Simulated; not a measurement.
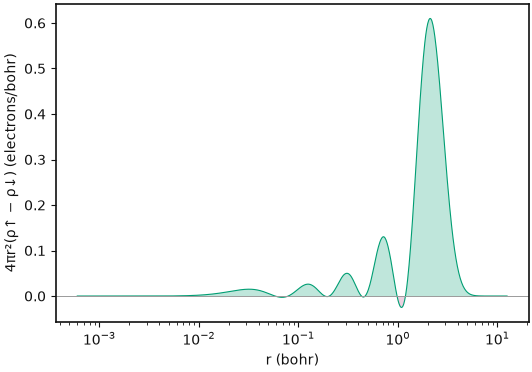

Po³⁺ (Z = 84, 81 electrons); electrons: [Xe] 4f14 5d10 6s2 6p1 (high spin). The calculation used the in-house radial solver at this level: scalar-relativistic Kohn-Sham, LDA (Slater exchange, VWN5 correlation), spin-polarised, spherical densities, finite nucleus.

The plot shows the radial spin density.

Q: Describe it and give its main numbers.

Answer: The curve integrates to 1 unpaired electron, held by 6p (+1). Its largest value, 0.610 electrons/bohr, lies near r = 2.1 bohr. Regions of the opposite sign hold 0.0036 electrons in all, from the polarisation of filled shells.

The run behind this took 0.29 s (wall time) on one thread (processor not recorded).
